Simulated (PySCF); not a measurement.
# C4H9BN2Si: what the fields show

Input

```
{"job": {"kind": "nmr", "xc": "PBE0", "basis": "pcSseg-1"}, "charge": 0, "multiplicity": 1}
C      2.835895     0.919168     0.932959
C      1.733005     0.184848     0.404815
N      0.849025    -0.409921    -0.025341
B     -0.324737    -1.196643    -0.452034
C     -0.138704    -2.570801     0.259954
N     -0.026924    -3.580366     0.794447
C     -1.669153    -0.434542     0.108099
Si    -1.993379     1.272117    -0.636465
H      2.579098     1.977197     0.992297
H      3.072393     0.550371     1.931541
H      3.706849     0.794284     0.288991
H     -0.277103    -1.300171    -1.637008
H     -2.523403    -1.079458    -0.105062
H     -1.622366    -0.353810     1.197316
H     -0.864254     2.172438    -0.331576
H     -2.136301     1.205634    -2.092813
H     -3.206938     1.861686    -0.060192
```

Command:

```sh
OMP_NUM_THREADS=1 python probes_run.py task.json out
```

Geometry: GFN2-xTB.

All numbers below come from PBE0/pcSseg-1, SCF density, gas phase, non-relativistic in PySCF.

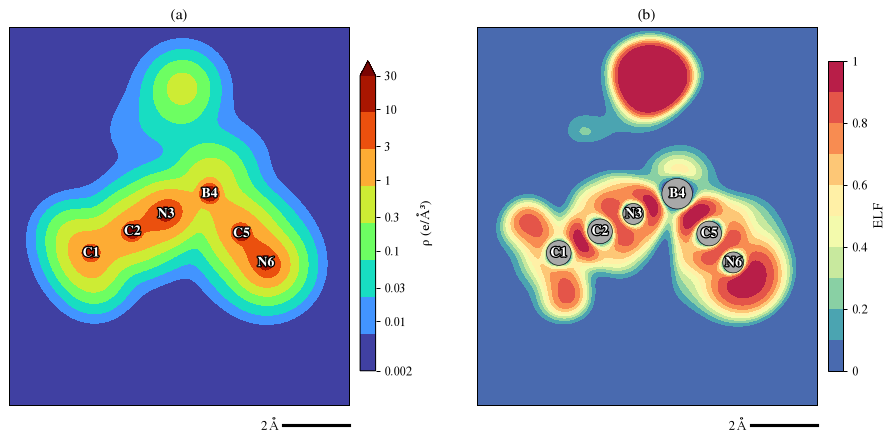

Figure 1. (a) total electron density; (b) electron localisation function on the plane of atoms N3, B4 and C5. Grey discs cover the atomic cores in the ELF map.

### What do the fields say about this system?

- Atoms in the plane: C, N and B.
- C–N (1.15 Å): ρ at the midpoint is about 3.6 e/Å³; the ELF peaks at about 0.90 between the atoms: a short, multiple covalent bond.
- C–C (1.43 Å): ρ at the midpoint is about 1.9 e/Å³; the ELF peaks at about 0.95 between the atoms; localised, covalent bonding.
- B–N (1.48 Å): ρ is about 1.5 e/Å³ halfway; the ELF peaks at about 0.95 between the atoms (a polar covalent bond).
- C–B (1.56 Å): ρ is about 1.3 e/Å³ halfway; the ELF peaks at about 1 between the atoms, as expected for a shared electron pair.
- The ELF also peaks beside N6, away from the bonds: lone-pair regions.

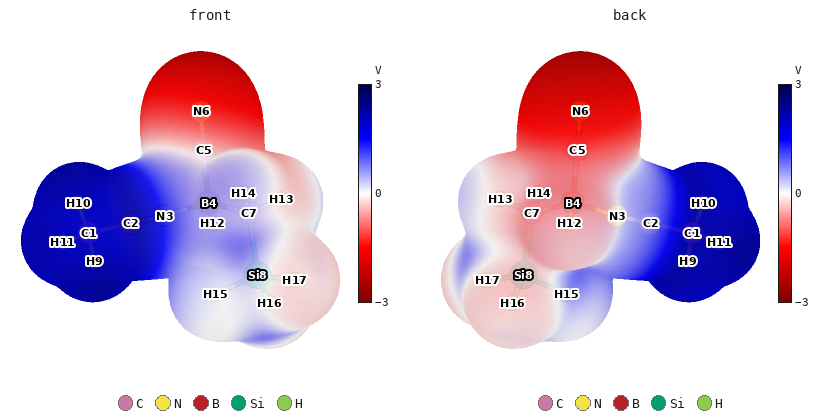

Figure 2. The molecular electrostatic potential painted on the density surface at 0.002 e/bohr³, seen from the front and from behind; the colour scale runs from red (negative) to blue (positive).

### Which sites attract a positive test charge, and which a negative one?

A positive charge is drawn to the negative regions and a negative charge to the positive ones. The most negative region (about −2.4 V) lies over N6, the most positive (about +2.3 V) over H9, H10 and H11. N6 is a likely acceptor of a hydrogen bond.

### How polar is the molecule by this calculation?

Its dipole moment is 8.86 D.

Run time: the PBE0/pcSseg-1 NMR shielding run behind this (17 atoms in its input) took 46 s of wall time on one thread of Arm Neoverse V1, with a peak memory of 0.84 GiB. The host was shared, so the time is rough.
